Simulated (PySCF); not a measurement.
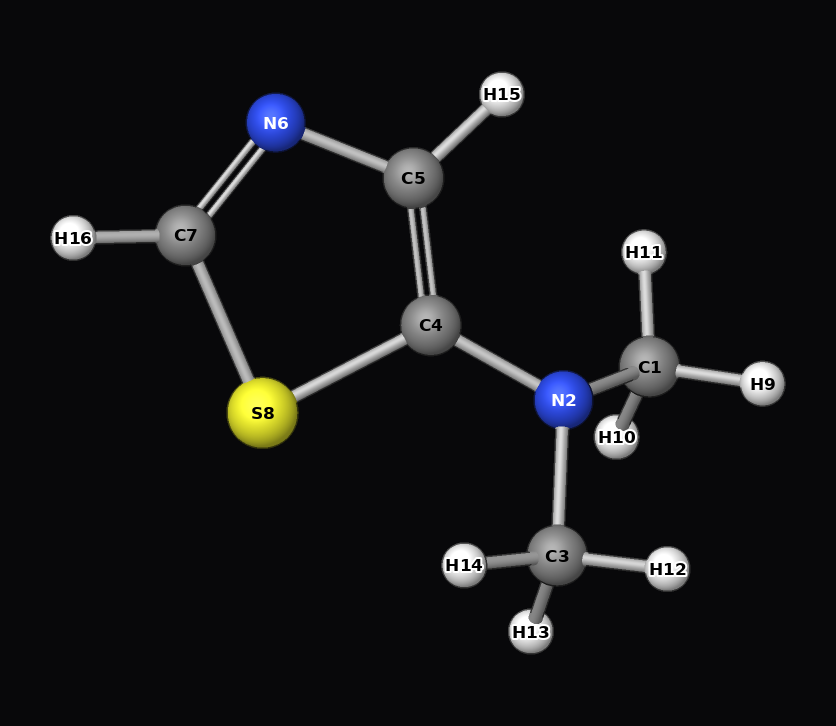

The questions are on isotropic NMR shieldings of the H atoms. Geometry: a frame of a GFN2-xTB molecular-dynamics simulation, not a minimum. Properties computed with GIAO PBE0/pcSseg-1 NMR shielding, non-relativistic, gas phase (PySCF 2.14.0).

List the isotropic NMR shieldings of the H atoms.

| atom | σ (ppm) |
| --- | --- |
| H9 | 28.27 |
| H10 | 27.96 |
| H11 | 28.09 |
| H12 | 27.72 |
| H13 | 27.90 |
| H14 | 27.69 |
| H15 | 23.97 |
| H16 | 23.64 |

Cost: the PBE0/pcSseg-1 NMR shielding run behind this (16 atoms in its input) needed 89 s on one thread (processor not recorded).
